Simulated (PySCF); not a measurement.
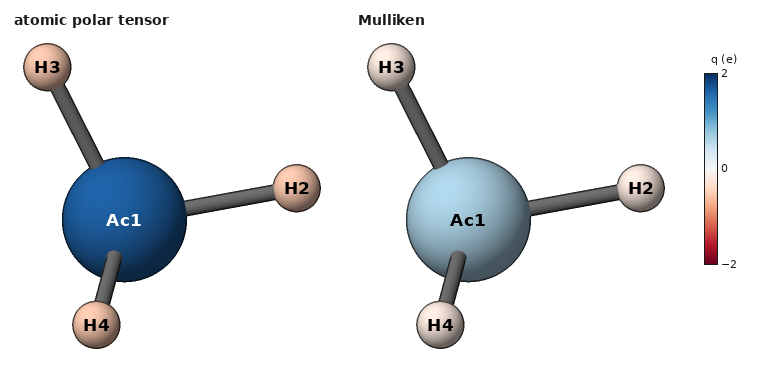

Atomic charges of one calculation by 2 schemes, on one colour scale. Charge 0, singlet. The geometry was computed by an optimisation with PBE0/RSC97/def2-TZVP with core potentials. Computed with PBE0/RSC97/def2-TZVP, core potentials on Ac (PySCF 2.14.0).

**Which scheme gives the most polar picture (largest mean size of the charges)?**

The atomic polar tensor charges are the largest in size here.

List the charges (e), one line for each set of equivalent atoms.

```csv
atom,atomic polar tensor,Mulliken
Ac1,1.63,0.63
"H2, H3, H4",−0.54,−0.21
```

The search tried a few shapes and spins; others may lie lower.

Cost: the PySCF run behind this (4 atoms in its input) took 23 s of wall time on 4 threads (processor not recorded).
